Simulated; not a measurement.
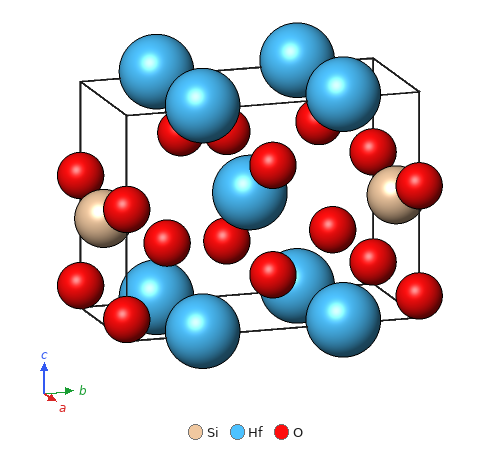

View slightly off an axis, drawn as a spheres-only model. The box is the conventional unit cell; atoms on or close to its faces, edges and corners are drawn wherever they repeat.

Hf$_{3}$SiO$_{8}$, space group Pmm2 (No. 25), a = 3.39 Å, b = 7.13 Å, c = 5.38 Å, α = 90.00°, β = 90.00°, γ = 90.00°.

Level of theory and settings: difference of finished runs, DFT, PBE, plane waves, PAW, a cutoff energy of 420 eV.

### Classify it as metallic or gapped, with the value.

A semiconductor at this level, with a gap of 2.97 eV.

It goes back to a structure type filled with these elements by a generator (whether the compound takes this form wasn't checked). Earlier steps of the study may have refined or changed the cell and positions. It was run through an electronic-structure code as a DFT input.
